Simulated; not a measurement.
**Ru²⁺: atomic calculation**

- system: Ru²⁺ (Z = 44, 42 electrons) in the configuration [Kr] 4d6 (open shells shared over both j by 2j + 1). The speed of light is set to 1370.36 atomic units.
- method: Dirac Kohn-Sham, PBE, spin-unpolarised, spherical densities, point nucleus (the in-house radial solver)

Input file:
```
Z 44
configuration [Kr] 4d6
relativity Dirac
functional pbe,pbe
spin unpolarised
j_filling average
nucleus point
c 1370.35999
```

Energies in input and log are in hartree, lengths in bohr.

The run was one of a batch that the task file lists, launched with:
```bash
python <driver script> task.json out
```

Output:
```
1s1/2   1   2.0000        -784.87922890
2s1/2   1   2.0000        -111.44372576
2p1/2   1   2.0000        -103.16076029
2p3/2   1   4.0000        -103.11553643
3s1/2   1   2.0000         -20.16102843
3p1/2   1   2.0000         -16.91199544
3p3/2   1   4.0000         -16.90437497
3d3/2   1   4.0000         -10.93068801
3d5/2   1   6.0000         -10.92908974
4s1/2   1   2.0000          -3.36758095
4p1/2   1   2.0000          -2.39834396
4p3/2   1   4.0000          -2.39717264
4d3/2   1   2.4000          -0.89888605
4d5/2   1   3.6000          -0.89874653
Etot -4443.0786711146275
Ekin 4442.792407377289
Encl -10549.372364110968
Eh 1793.7060116280516
Exc -130.2047260090006
err 2.5359794657631007e-09
it 14
```

Orbitals:

```csv
orbital,occupation,energy (eV),⟨r⟩ (bohr),outer maximum (bohr)
1s,2,−21357.7,0.03462,0.0229
2s,2,−3032.5,0.1508,0.128
2p1/2,2,−2807.1,0.1291,0.100
2p3/2,4,−2805.9,0.1291,0.100
3s,2,−548.610,0.4147,0.373
3p1/2,2,−460.199,0.4082,0.360
3p3/2,4,−459.991,0.4083,0.360
3d3/2,4,−297.439,0.3836,0.301
3d5/2,6,−297.396,0.3836,0.301
4s,2,−91.637,1.044,0.939
4p1/2,2,−65.262,1.132,0.992
4p3/2,4,−65.230,1.132,0.992
4d3/2,2.4,−24.460,1.511,1.18
4d5/2,3.6,−24.456,1.511,1.18
```

Slater integrals of the outer shells (hartree):

| integral | value |
| --- | --- |
| F0(4d5/2,4d5/2) | 0.6010 |
| F2(4d5/2,4d5/2) | 0.2991 |
| F4(4d5/2,4d5/2) | 0.1949 |
| F0(4d5/2,4d3/2) | 0.6010 |
| F2(4d5/2,4d3/2) | 0.2992 |
| F4(4d5/2,4d3/2) | 0.1949 |
| G0(4d5/2,4d3/2) | 0.6010 |
| G2(4d5/2,4d3/2) | 0.2992 |
| G4(4d5/2,4d3/2) | 0.1949 |
| F0(4d5/2,4p3/2) | 0.6791 |
| F2(4d5/2,4p3/2) | 0.3327 |
| G1(4d5/2,4p3/2) | 0.4169 |
| G3(4d5/2,4p3/2) | 0.2541 |
| F0(4d5/2,4p1/2) | 0.6792 |
| F2(4d5/2,4p1/2) | 0.3327 |
| G1(4d5/2,4p1/2) | 0.4168 |
| G3(4d5/2,4p1/2) | 0.2541 |
| F0(4d3/2,4d3/2) | 0.6010 |
| F2(4d3/2,4d3/2) | 0.2992 |
| F4(4d3/2,4d3/2) | 0.1949 |

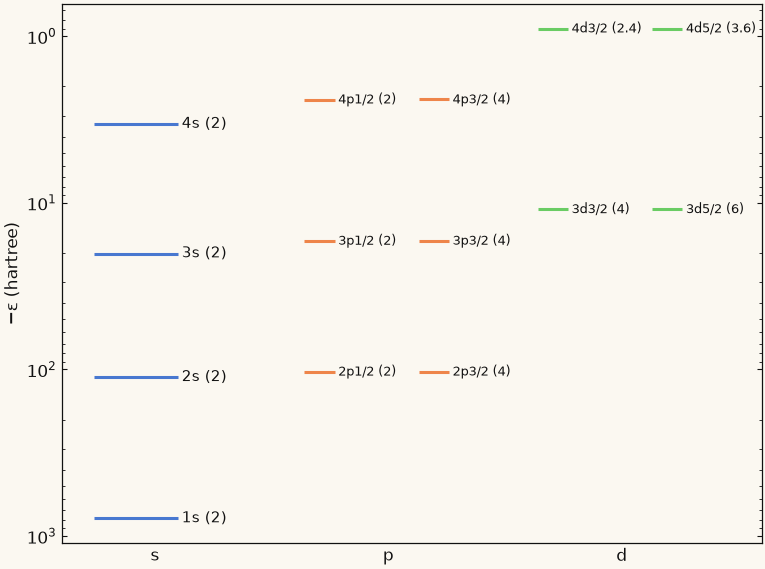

**Figure 1.** All occupied levels, on a logarithmic scale of binding energy, are drawn (occupations in brackets, the lower j at the left of each column). The highest occupied level is 4d5/2 at −0.899 hartree. The highest 4 occupied levels, from the top down, are 4d5/2 (−0.899 hartree), 4d3/2 (−0.899 hartree), 4p3/2 (−2.40 hartree), 4p1/2 (−2.40 hartree). Spin-orbit splittings: 4d 0.000140 hartree, 4p 0.00117 hartree, 3d 0.00160 hartree, 3p 0.00762 hartree.

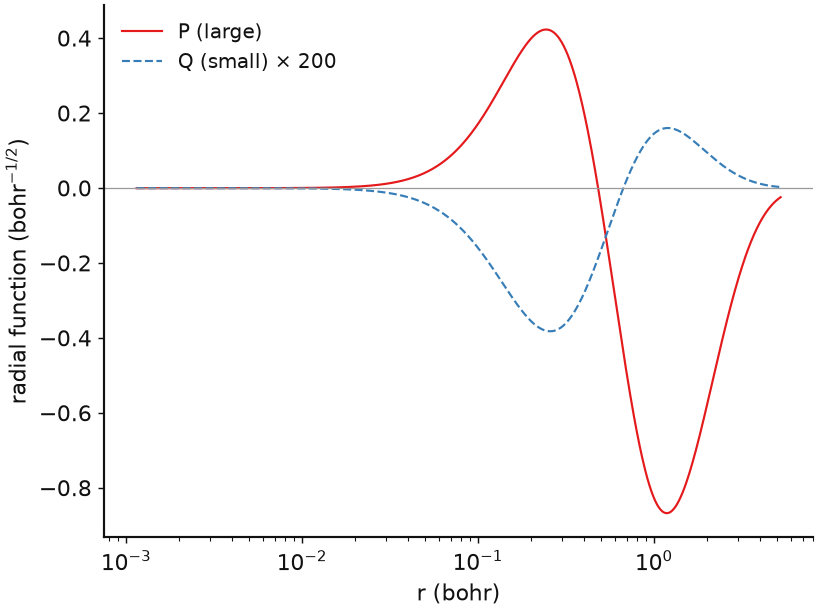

**Figure 2.** The large and small radial components of one occupied spinor. It is 4d5/2. The spinor has κ = −3: the large component has l = 2 and 1 radial node (r = 0.482 bohr), the small one has l = 3. The small component carries 0.00017 % of the norm; ⟨r⟩ = 1.51 bohr and the eigenvalue is −24.5 eV. The nodes of P give n − l − 1 and its extent picks the shell; Q has as many nodes as P for κ < 0 and one more for κ > 0.

Summary:

- outcome: converged
- total energy: −4443.0787 hartree
- kinetic energy: 4442.7924 hartree
- electron–nucleus energy: −10549.3724 hartree
- Hartree energy: 1793.7060 hartree
- exchange–correlation energy: −130.204726 hartree
- radius at density 0.001 e/bohr³: 3.47 bohr
- SCF iterations: 14
- hardware: 1 thread of Arm Neoverse N1, 69 GiB of memory available, shared host

Remarks:

The speed of light is 10 times its true value, so the relativistic shifts and splittings are not those of the real element.

The run behind this took 0.16 s of wall time on one thread of Arm Neoverse N1. The machine was shared with other jobs.
